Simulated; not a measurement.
# CH4AlClO: what the fields show

```xyz
8

Al   -0.8228    0.9694   -0.1850
C     0.5729   -0.6465    0.1540
O    -1.3611    0.2518   -1.5350
H    -0.2667   -0.5104   -0.8101
Cl   -0.6967    2.4152    1.2936
H     0.2179   -0.8744    1.1634
H     1.4612   -0.0096    0.2005
H     0.8951   -1.5956   -0.2813
```

A transition-state structure; geometry: PBE0-D4/def2-TZVP.

Method: RKS PBE0-D4/def2-TZVPP.

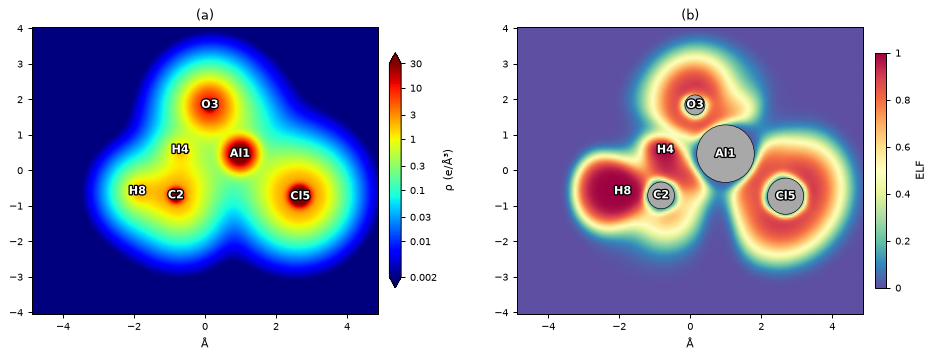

Figure 1. (a) total electron density; (b) ELF on the plane of atoms H4, C2 and H8. Grey discs cover the atomic cores in the ELF map.

Read the bonding off the picture.

- Atoms in the plane: Al, C, O, H and Cl.
- Al–O (1.62 Å): the density is about 1.1 e/Å³ at the midpoint; the ELF peaks at about 0.85 in the valence shell of O, 0.6 Å from its nucleus, and is about 0.45 at the midpoint.
- Al–Cl (2.07 Å): the density is about 0.77 e/Å³ at the midpoint; the ELF peaks at about 0.85 in the valence shell of Cl, 0.9 Å from its nucleus, and is about 0.80 at the midpoint.
- C–Al (2.16 Å): ρ at the midpoint is about 0.45 e/Å³; the ELF peaks at about 0.85 in the valence shell of C, 0.8 Å from its nucleus, and is about 0.75 at the midpoint.
- C–H (1.09 Å): ρ is about 1.9 e/Å³ halfway; the ELF climbs to about 1 towards the hydrogen, as it does in any bond to H; a covalent bond by its length.
- Al–H (1.70 Å): ρ is about 0.38 e/Å³ halfway; the ELF climbs to about 0.95 towards the hydrogen.
- The ELF also peaks beside Cl5 and O3, away from the bonds: lone-pair regions.

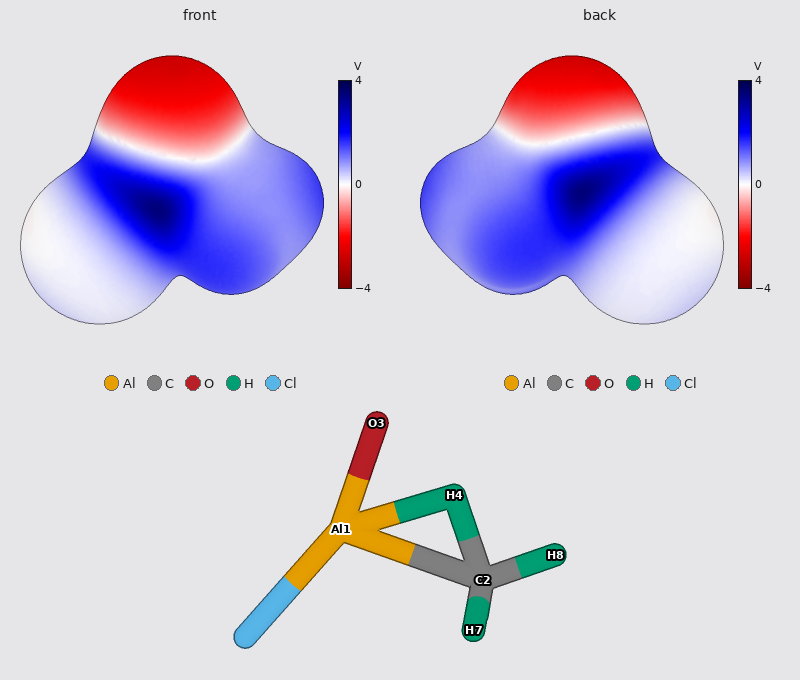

Figure 2. The molecular electrostatic potential painted on the density surface at 0.002 e/bohr³, seen from the front and from behind; red is negative and blue positive. The bare structure is drawn below in the same view.

Describe the electrostatic potential map.

The most negative region (about −2.6 V) lies over O3, the most positive (about +3.4 V) over Al1. O3 is a likely acceptor of a hydrogen bond.

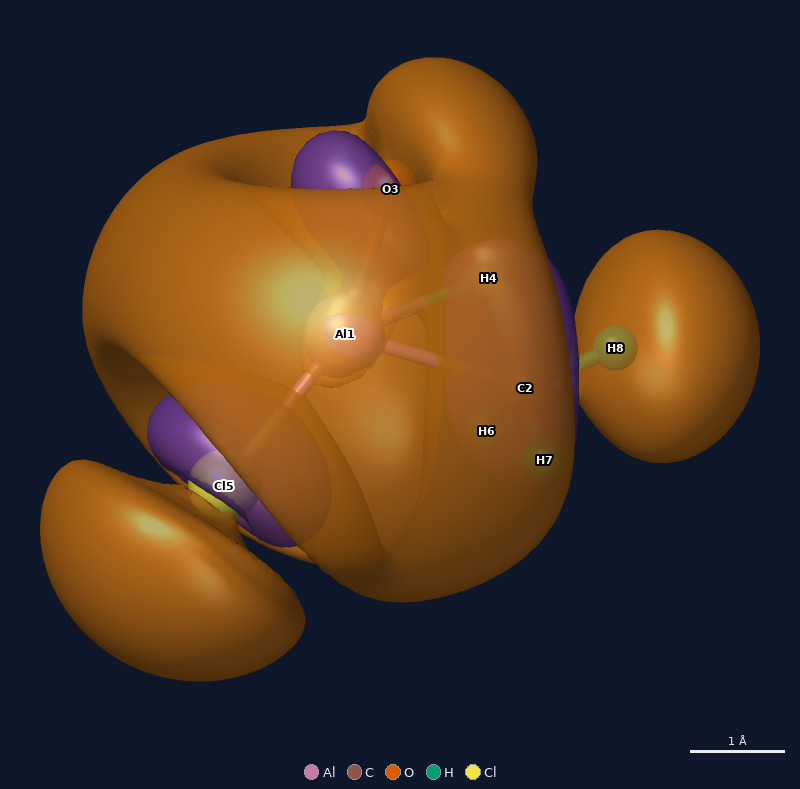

Figure 3. The LUMO at ±0.04 Å⁻³ᐟ² (orange and purple are the two phases), seen at a tilt.

What is the character of this orbital?

It lies mainly on Al1 (about 55 %), Cl5 (about 20 %), O3 (about 10 %) and C2 (about 5 %). Its energy is −1.23 eV.

Run time: the PBE0-D4/def2-TZVPP run behind this (8 atoms in its input) took 3.1 s (wall time) on 4 threads of Arm Neoverse V1. The command was `dft run in.yaml --threads 4 --pin off --events-out ev --progress --plain --max-ram 9574MiB`. The host was shared with other jobs. The program was a development build.
